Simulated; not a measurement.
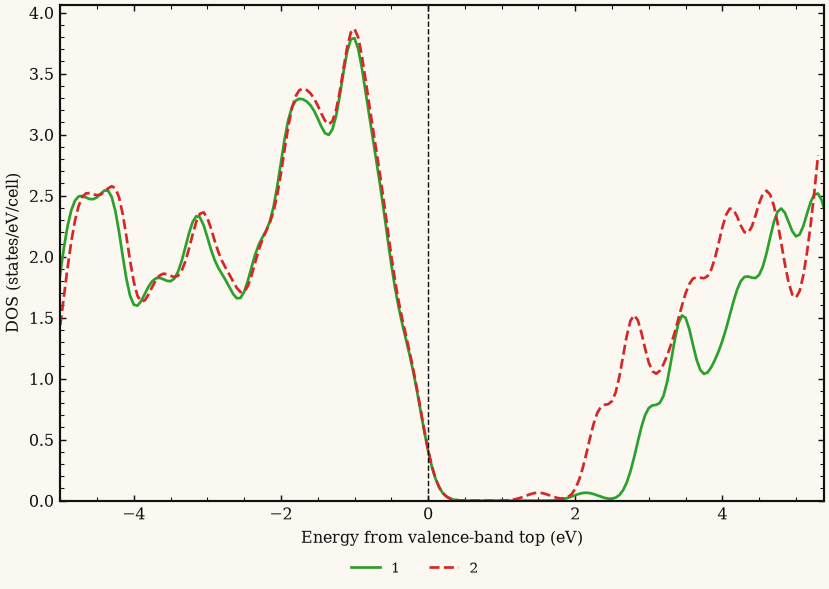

Total densities of states of MgTe, space group P6_3/mmc, 4 atoms in the cell, NiAs type, by two methods on the same cell. The curves are built from the levels of the k mesh with Gaussians 0.4 eV wide, which also blur the band edges. Each is counted from its own valence-band top.

### Which curve is which? The methods: PBE0, HSE06.

1 is PBE0; 2 is HSE06. PBE0 gives a gap of 2.15 eV and HSE06 gives a gap of 1.50 eV.

Settings. PBE0: DFT, PBE0, plane waves, PAW, no spin polarisation, 6×6×4 k mesh, 420 eV cutoff. HSE06: DFT, HSE06, plane waves, PAW, no spin polarisation, 6×6×4 k mesh, 420 eV cutoff.

Spin-orbit coupling is left out, which matters for Te.

Time and hardware: two timed runs behind this (inputs of 4 atoms) took 2.6 min of wall time each, on 2 threads of Arm Neoverse V1. The hosts were shared, and the program was a development build.
